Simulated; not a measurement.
# Cl-SiSi-Cl chair monolayer: electron bands in an electric field

Cl-SiSi-Cl chair monolayer; a = 3.895 Å in the plane. A PBE calculation by the program (a plane-wave cutoff of 420 eV and 18 × 18 × 1 k-points). The field stands at right angles to the layer. Each panel has its zero at its own valence-band top.

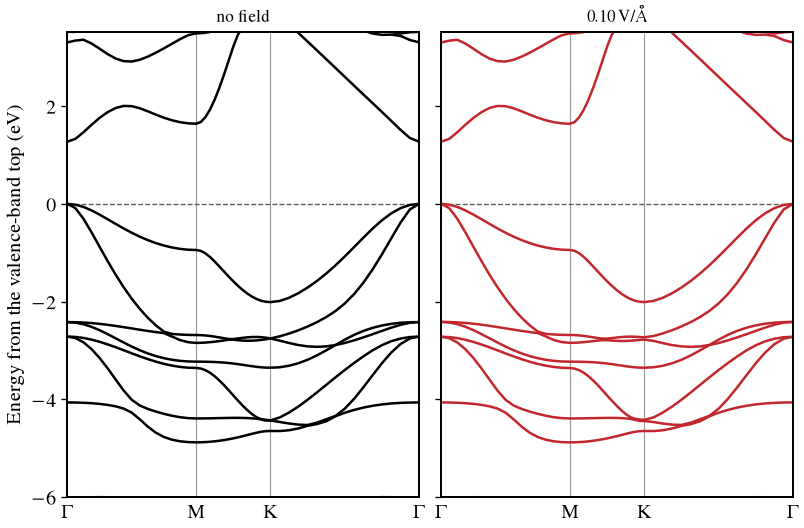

| field | gap on the path (eV) | smallest vertical gap (eV) | valence top | conduction bottom |
| --- | --- | --- | --- | --- |
| no field | 1.27 | 1.27 | Γ | Γ |
| 0.10 V/Å | 1.27 | 1.27 | Γ | Γ |

The gap on this path changes by less than 0.01 eV. PBE as a rule gives too small a gap, so the measured one is probably larger.

Run times and hardware (PBE-D3(BJ), SiCl, 4 atoms, k-mesh 18×18×1, cutoff 420 eV), all on 2 threads of Arm Neoverse V1, shared host:

| run | wall time |
| --- | --- |
| SCF, bands and DOS | 18 s |
| SCF and bands | 20 s |
